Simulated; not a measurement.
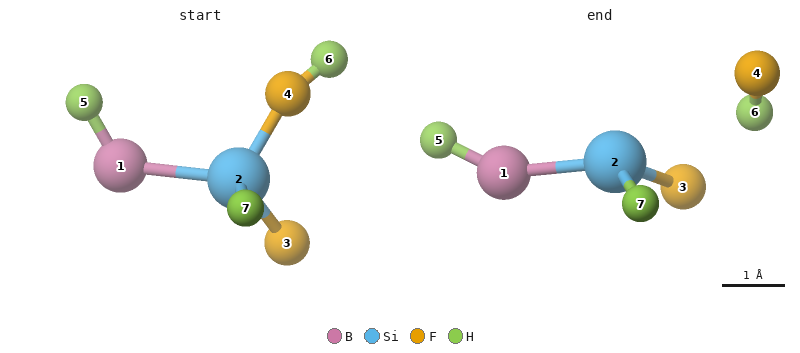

The structure of BSiH₃F₂ before (left) and after (right) a relaxation, at one scale.

Style: ball-and-stick. Shown at a tilt.

Method: RKS PBE-D4/def2-SVP. Set-up: force threshold 0.03 eV/Å; at most 250 steps.

Q: Describe what moved and what it gained.

A: The atom that moves furthest after the best rigid fit is F4 (1.20 Å). Largest moves by element: F 1.20 Å, H 0.99 Å, Si 0.49 Å, B 0.34 Å. Among the contacts that change: Si2–F4 1.594 → 2.711 Å, B1–Si2 2.012 → 1.892 Å, Si2–F3 1.594 → 1.682 Å, F4–H6 0.910 → 0.948 Å. Bonds break, among them: Si2–F4 (1.59 → 2.71 Å). Among the angles between lasting bonds that change: Si2–B1–H5 120.9° → 148.5°, B1–Si2–H7 112.5° → 117.9°. Among other motions, groups turn about B1–Si2 by about 35°. After 17 accepted moves (18 points after the start) the energy has fallen by 274.5 kJ/mol. The largest force component goes from 8.6 to 0.0076 eV/Å. The line search rejected the trial step at point 7 of the run, counted from 0.

Time and hardware: the run behind this (7 atoms in its input) needed 8 s of wall time on 2 threads of AMD EPYC 9R45. The command was `dft run in.yaml --threads 2 --pin off --events-out ev --progress --plain --max-ram 4352MiB`. The host was shared, so the time is rough. The program was a development build.
